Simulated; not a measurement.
# Single-point calculation, with input and output: MoTe2

System: MoTe2 (slab, 3 atoms in the cell).
Method: DFT PBE+D3(BJ), scalar-relativistic, plane waves, PAW, PAW set soft_1, no spin polarisation.

Figures and captions count atoms from 1; the log counts them from 0 in places.

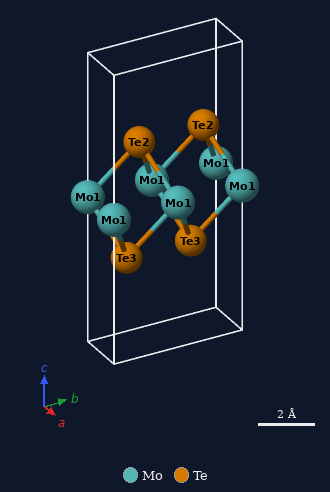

Fig. 1: The structure (ball-and-stick view of the 1 × 2 repeat of the cell, with the vacuum cut short, seen slightly off an axis; atoms are numbered from 1 in the order of the input).

## Input file
```yaml
crystal:
  lattice:
    - [3.376, 0.0, 0.0]
    - [-1.688, 2.9237017632, 0.0]
    - [0.0, 0.0, 32.0]
  atoms:
    - { symbol: Mo, position: [0.0, 0.0, 0.5] }
    - { symbol: Te, position: [0.3333333333, 0.6666666667, 0.560203125] }
    - { symbol: Te, position: [0.6666666667, 0.3333333333, 0.439796875] }
  periodic: [true, true, false]
basis:
  ecutwfc: 420
kpoints:
  mp_grid: { grid: [15, 15, 1] }
hamiltonian:
  xc: pbe
  pseudopotentials: { kind: paw, paw: { folder: soft_1 } }
  dispersion: d3bj
scf:
  occupations: { method: gaussian, width: 0.1 }
output:
  forces: true
  stress: true
  eigenvalues: true
  write_density: true
  write_potential: true
  elf: true
  volumetric_format: npy
```

Launch command:
```bash
dft run input.yaml --threads 1 --pin off --max-ram 3072MiB --backend cpu --events-out ev --progress --plain --runs-dir out
```

## What the program printed
```
Engine: dft, aarch64-unknown-linux-gnu
Pseudopotentials: kind: paw
Pseudopotential: Mo, paw, valence charge 14, recommended cutoff 420 eV (normal), [file]
Pseudopotential: Te, paw, valence charge 16, recommended cutoff 420 eV (normal), [file]
Functional definition: PBE
  parameter kappa = 0.804
  parameter beta = 0.06672455060314922
  exchange = pbe_x(kappa = kappa, mu = beta*pi^2/3)
  correlation = pbe_c(beta = beta)
Crystal: 3 atoms, lattice volume = 315.853 Å³
Basis set: ecut = 420 eV, 6215 PW (Γ), exchange–correlation on 48×48×432 points (8 copies of the dense FFT grid, shifted against one another)
Bands: 28, of which v1, the nominal top of the filled ones, is band 23 counted from 1 (22 counted from 0)
Symmetry: 12 space group operations
Space group: P-3m1 (ITA 164), of the structure as read, at distance tolerance 6.8e-5 Å
k-points: 27 of 225
Non-local potential: Mo, projectors of the file, l = 0: 3, l = 1: 2, l = 2: 2, l = 3: 1
Non-local potential: Te, projectors of the file, l = 0: 2, l = 1: 2, l = 2: 2, l = 3: 1
PAW form: soft (Blöchl's): semilocal exchange-correlation on the pseudo side does not see the compensation charge
PAW one-centre angular grid: Mo, 590 points (default); XC on 64 Gauss nodes
PAW one-centre angular grid: Te, 590 points (default); XC on 64 Gauss nodes
Initial density: superposition of atomic densities (neutral atoms: chi_scale 0, normalization atom)
Initial wavefunctions: pseudopotential atomic-orbital guess
Functional: x = pbe(κ = 0.804, μ = 0.2195149727645171), c = pbe(β = 0.06672455060314922)
SCF iter   1: F=—  HF=-18918.261014 eV  |F-HF|=—  |Δ(HF+E_count)|=         —  Δρ=2.21e-2  dr2=2.18e0  ethr=3.10e-3  ⟨swp⟩=17.2  Hψ=6073  notcnv=0
preconditioner: auto → LDOS  [insulator: Δε(μ)=0.150 eV  Ē_g=7.688 eV  σ=0.100 eV  W_gap=0.59  n_scr=20 (ndim 8)  ℏωp=8.9 eV  f_vac=0.743  D(μ)=0.40/eV (n_scr^D=4)  ε∞_Penn≈2.3  β→1.0]
SCF iter   2: F=—  HF=-18918.669662 eV  |F-HF|=—  |Δ(HF+E_count)|=   4.09e-1  Δρ=3.08e-2  dr2=4.83e0  ethr=3.10e-3  ⟨swp⟩=4.4  Hψ=2155  notcnv=0  defer=17  recentre
SCF iter   3: F=—  HF=-18917.651635 eV  |F-HF|=—  |Δ(HF+E_count)|=    1.02e0  Δρ=5.34e-3  dr2=1.13e-1  ethr=3.10e-3  ⟨swp⟩=4.1  Hψ=2069  notcnv=0  defer=17
SCF iter   4: F=—  HF=-18917.625425 eV  |F-HF|=—  |Δ(HF+E_count)|=   2.62e-2  Δρ=1.08e-3  dr2=2.18e-2  ethr=2.47e-4  ⟨swp⟩=3.5  Hψ=1713  notcnv=0  defer=17
SCF iter   5: F=—  HF=-18917.622606 eV  |F-HF|=—  |Δ(HF+E_count)|=   2.82e-3  Δρ=2.58e-4  dr2=2.69e-4  ethr=4.74e-5  ⟨swp⟩=3.1  Hψ=1199  notcnv=0  defer=17
SCF iter   6: F=—  HF=-18917.622703 eV  |F-HF|=—  |Δ(HF+E_count)|=   9.71e-5  Δρ=7.00e-5  dr2=1.24e-5  ethr=5.86e-7  ⟨swp⟩=4.0  Hψ=1658  notcnv=0  defer=17
SCF iter   7: F=—  HF=-18917.622710 eV  |F-HF|=—  |Δ(HF+E_count)|=   6.73e-6  Δρ=1.83e-5  dr2=9.90e-7  ethr=2.69e-8  ⟨swp⟩=3.2  Hψ=1622  notcnv=0  defer=17
SCF iter   8: F=-18917.622711 eV  HF=-18917.622711 eV  |F-HF|=7.43e-9  |Δ(HF+E_count)|=   1.33e-6  Δρ=5.54e-6  dr2=7.22e-8  ethr=2.17e-10  ⟨swp⟩=28.4  Hψ=9258  notcnv=0
SCF 1 converged in 8 iterations: F = -18917.622711 eV  dr2 = 7.22e-8
  greatest PAW one-centre occupation: 0.999 electrons in one spin orbital (limit 2), on the Mo atom at site 0 (counted from 0), in its partial waves of l = 0
```

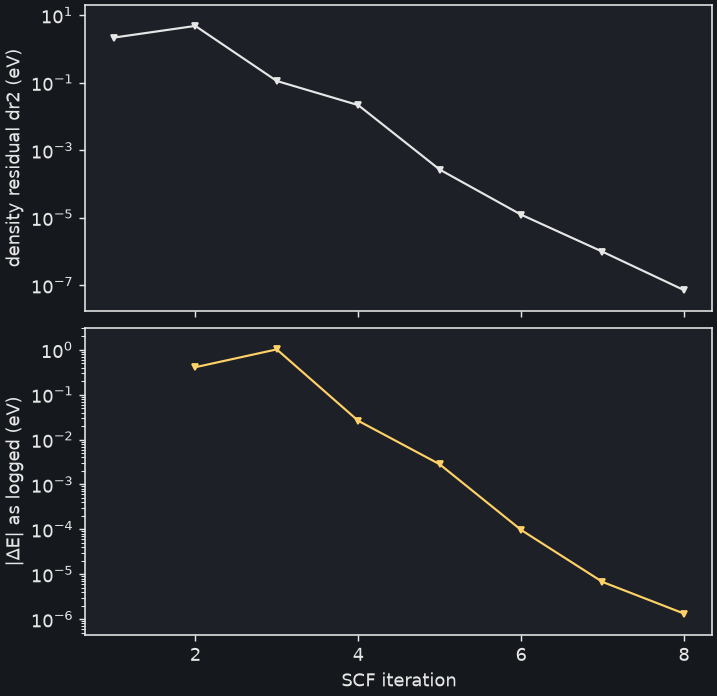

Fig. 2: Convergence of the self-consistent field: density residual dr2 and size of the energy change against the SCF iteration. The residual comes down, with one marked jump up, by a factor of about 2, at step 2.

```
WARN: The output density's exchange-correlation potential varies sharply where the density is thin. Do not read a vacuum level from v_tot or v_xc, or from such a field of the output density. On a cell that repeats whose density bears no net charge and no dipole along the vacuum's axis use v_es (v_loc + v_h of the components); under efield.dipole_correction with no amplitude use v_es + v_field, which holds any external_charges[].barrier, or the levels of the report's work_function block, which leave it out; under a non-zero efield.amplitude the vacuum is tilted and has no level; on a cell that repeats and bears such a dipole with no correction it is tilted too, and efield.dipole_correction with no amplitude gives each side of its ramp a level where efield: is served; in a cell that repeats whose density bears a net charge (total_charge, or a fill off its count) it is curved and has none; of a slab under crystal.periodic whose density bears no net charge use v_es, which has a level on each side, short of where the two are joined; of another it falls or rises all the way out and has none; of a slab beside external_charges read slab_vacuum_level instead, which it has where they leave it neutral. The grid or the basis barely resolves most such structure, and the values can differ between equally converged runs; as a rule a tighter scf.convergence.dr2_threshold does not remove it. Where the density itself ripples (under the LDA too) a higher basis.ecutwfc lessens it. The files hold the spikes' plane waves up to the density's cutoff. Files: v_tot_of_output_density and the like, and their columns of v_z.tsv (output.write_potential); v_xc_of_output_density and the like, and their columns of v_comp_z.tsv (output.write_potential_components). Measured: with its Gaussian average of σ = 0.25 Å subtracted twice, the exchange-correlation potential is over 0.1 eV at 6 of the grid points where the equally averaged density (valence and model cores) is under 1e-3 e/Å³, and 0.122 eV at the most among them, at an averaged density of 9.2e-10 e/Å³. The input density's (outcome.potential() and, of a run that writes arrays, v_tot and v_xc) is over 0.1 eV, so measured, at 2 points of its own thin density, 0.114 eV at the most. See output.write_potential in the manual, Limitations
SCF converged after 8 iterations
Free energy (F): -18917.622711 eV
Harris-Foulkes:  -18917.622711 eV  (|F-HF|=7.43e-9)
Internal energy: -18917.620589 eV  (E = F + TS)
E sigma→0 (E₀):  -18917.621650 eV
Entropy (-TS):   -0.002122 eV (-0.707 meV/atom)
Fermi energy:    -4.175906 eV
--- Per-component energies (eV) ---
  E_band       = -1358.472838
  E_kinetic    = 768.527826
  E_local      = -121311.685647  (includes V_loc(G=0)·N_el)
  E_nonlocal   = 282.348503
  E_hartree    = 60139.864109
  E_xc         = -421.334694
  E_vxc        = -423.891972  (∫ρ·V_xc dr)
  E_paw        = -12555.707049  (= ΣΔE_a)
  E_vpaw       = -953.511654  (= ΣTr[D̂ρ^β])
  E_aug_tail   = 0.000226  (compensation charges beyond the density's cutoff)
  E_ewald      = 54181.629925
  E_disp       = -1.263788  (pairwise vdW)
  E_smearing   = -0.002122  (= −TS)
  E_closure    = -0.000000  (closes the sum)
  Σ components = -18917.622711   (vs F -18917.622711, Δ=0.00e0)
--- Forces (eV/Å), atoms counted from 1 ---
  atom   1  Mo    -0.00000000     0.00000000     0.00000000
  atom   2  Te     0.00000000     0.00000000    -0.23232397
  atom   3  Te     0.00000000    -0.00000000     0.23232397
  max |Σ_I F_I| component: 3.94e-31 eV/Å
--- 2D stress c σ (N/m, compression-positive) ---
        1.648736      -0.000000       0.000000
        0.000000       1.648736       0.000000
        0.000000       0.000000       0.000000
  P = ½ c Tr σ = 1.6487 N/m
--- Band table (eV; the first three rows and the last of 27) ---
  k-point 0: bands = ["-65.3629", "-41.3928", "-41.3928", "-41.3873", "-41.3873", "-41.3090", "-41.3090", "-41.3034", "-41.3034", "-41.2906", "-41.2900", "-39.5455", "-39.3376", "-39.3376", "-17.7614", "-17.0634", "-9.9924", "-7.3108", "-6.2044", "-6.2044", "-5.8205", "-4.6929", "-4.6929", "-2.0606", "-2.0606", "-0.7724 (-0.7734°)", "-0.5273", "-0.1886"]
  k-point 1: bands = ["-65.3622", "-41.3926", "-41.3912", "-41.3878", "-41.3858", "-41.3096", "-41.3094", "-41.3048", "-41.3035", "-41.2899", "-41.2892", "-39.5422", "-39.3462", "-39.3394", "-17.6878", "-17.0091", "-9.9052", "-7.4217", "-6.1857", "-6.1691", "-5.8038", "-4.8027", "-4.7702", "-2.4459", "-2.0704", "-0.7201 (-0.7203°)", "-0.6728", "-0.4166"]
  k-point 2: bands = ["-65.3602", "-41.3921", "-41.3893", "-41.3869", "-41.3817", "-41.3119", "-41.3107", "-41.3080", "-41.3038", "-41.2880", "-41.2870", "-39.5329", "-39.3701", "-39.3445", "-17.4701", "-16.8488", "-9.6509", "-7.6937", "-6.2295", "-6.0963", "-5.8217", "-5.1647", "-4.9323", "-3.1263", "-2.1523", "-1.6286 (-1.6286°)", "-0.5899", "-0.4454"]
  k-point 26: bands = ["-65.3448", "-41.3889", "-41.3689", "-41.3687", "-41.3687", "-41.3278", "-41.3226", "-41.3226", "-41.3108", "-41.2723", "-41.2723", "-39.4696", "-39.4696", "-39.4607", "-14.8174", "-14.8174", "-9.4277", "-9.1873", "-9.1873", "-8.1520", "-7.2257", "-7.2257", "-4.0918", "-4.0918", "-3.1779", "-1.5428", "-1.5428", "0.2054"]
  ° read free of the cell's end (the report's vacuum.weakly_bound_levels)
```

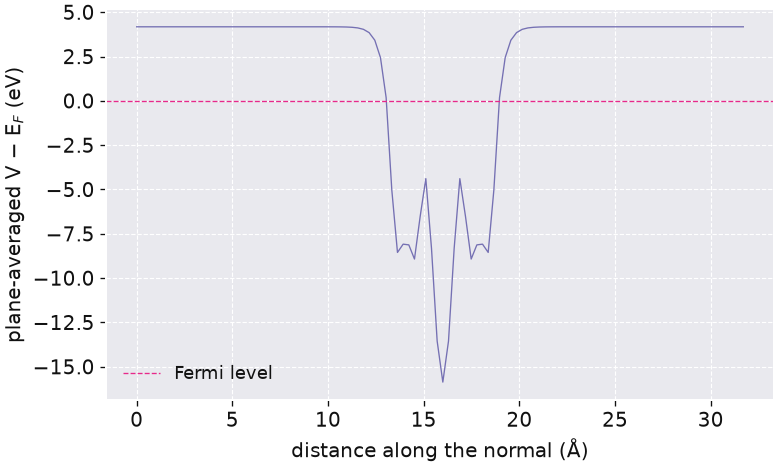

Fig. 3: Plane average of the electrostatic potential energy of an electron across the cell, from the Fermi level. The vacuum level lies 4.18 eV above the Fermi level.

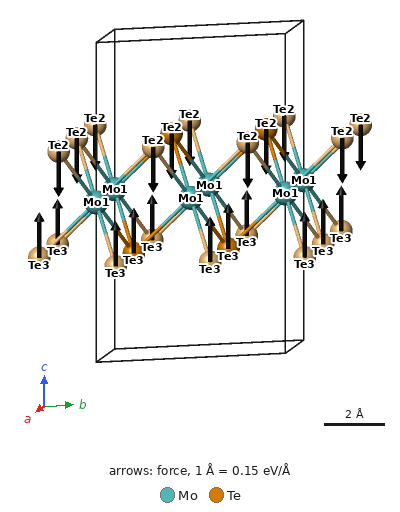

Fig. 4: Forces on the atoms as black arrows (ball-and-stick view of the 1 × 2 repeat of the cell, with the vacuum cut short, seen slightly off an axis; neighbours outside the cell are drawn fainter; atoms are numbered from 1 in the order of the input). The largest act on Te2, Te3 (0.23 eV/Å). The geometry is not a stationary point of this energy.

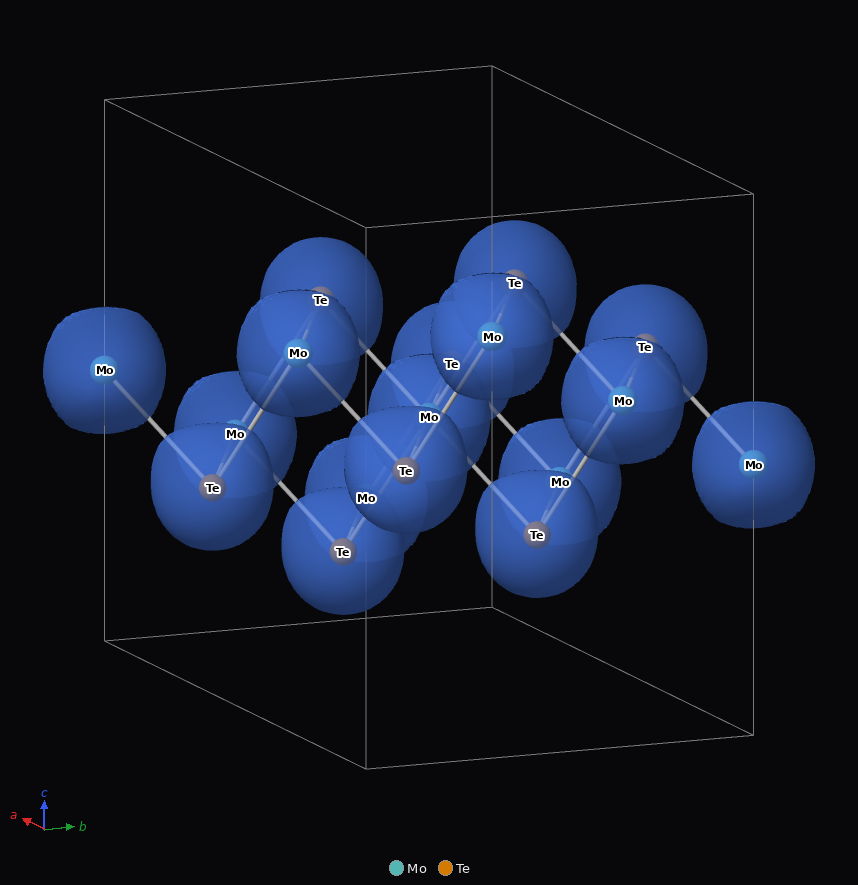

Fig. 5: Isosurface of the valence electron density at 0.5 e/Å³ (blue), seen at an oblique angle. Sticks mark near contacts. At this value the density breaks into separate islands; it holds about 75 % of the electrons treated as valence (semicore included). It is pinched off along the Te–Mo (2.74 Å) contacts. On the grid the lowest density along these lines, outside the cores, is 0.41 e/Å³ (Te–Mo, 2.74 Å). The fields are those of the smooth PAW valence density.

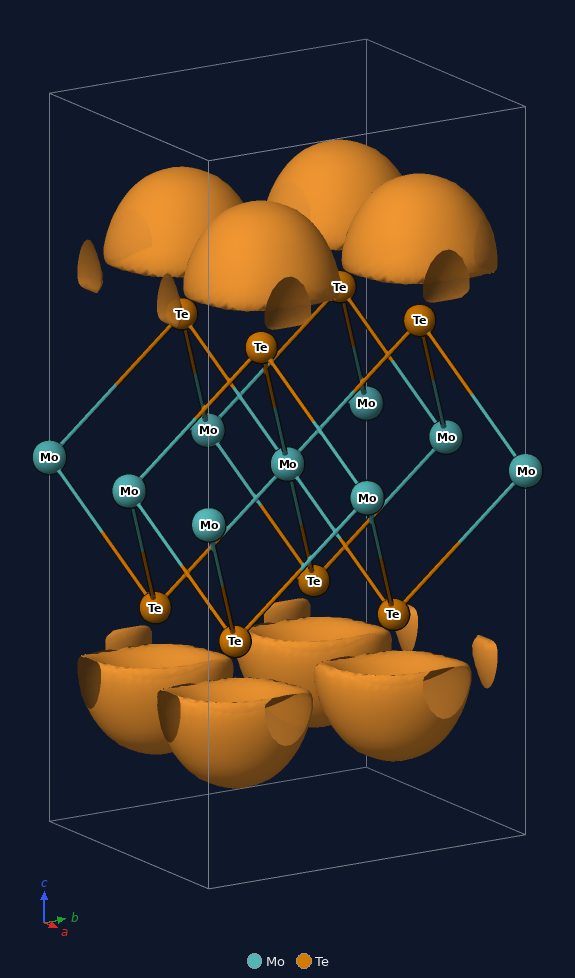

Fig. 6: Isosurface of the ELF at 0.65 (orange), seen slightly off an axis. Only the valence region is drawn (cores and ρ < 0.01 e/Å³ removed). Sticks mark near contacts. Counts are for one cell; the picture repeats the cell along the surface.  Values along the shortest contacts: Te–Mo (2.74 Å): the ELF is about 0.45 at the midpoint.

## Summary

- outcome: converged
- electrons treated: 46
- free energy: −18917.6227 eV
- work function, top face: 4.18 eV
- work function, bottom face: 4.18 eV
- Fermi energy: −4.176 eV
- gap on the k-point mesh: none (metallic)
- work function (upper face): 4.18 eV
- largest force (length of the vector): 0.232 eV/Å
- hardware: 1 thread of Arm Neoverse N1, 24 GiB of memory available, shared host
- wall time: 42 s
- peak memory: 0.55 GiB

## Remarks

Warnings of the run: the exchange-correlation potential is rough where the density is thin.
